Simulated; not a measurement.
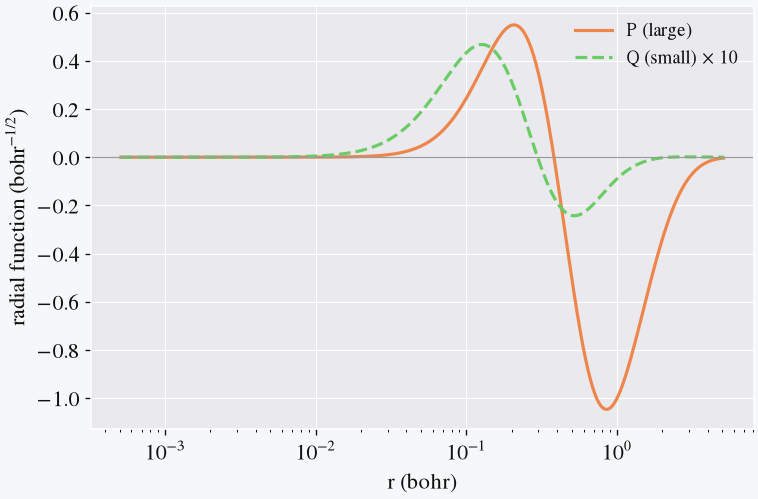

System: Cf⁴⁺ (Z = 98, 94 electrons), configuration [Rn] 5f8 (5f5/2: 6, 5f7/2: 2). Computed with the in-house radial solver: Dirac Kohn-Sham, PBE, spin-unpolarised, spherical densities, point nucleus.

The plot shows the large and small radial components of one occupied spinor.

Which spinor (n, l, j) is it?

It is 5f5/2. The spinor has κ = 3: the large component has l = 3 and 1 radial node (r = 0.381 bohr), the small one has l = 2. The small component carries 0.051 % of the norm; ⟨r⟩ = 1.07 bohr and the eigenvalue is −49.3 eV. The nodes of P give n − l − 1 and its extent picks the shell; Q has as many nodes as P for κ < 0 and one more for κ > 0.

Time and hardware: the run behind this took 0.29 s on one thread of Arm Neoverse N1. The host was shared with other jobs, which can slow a run.
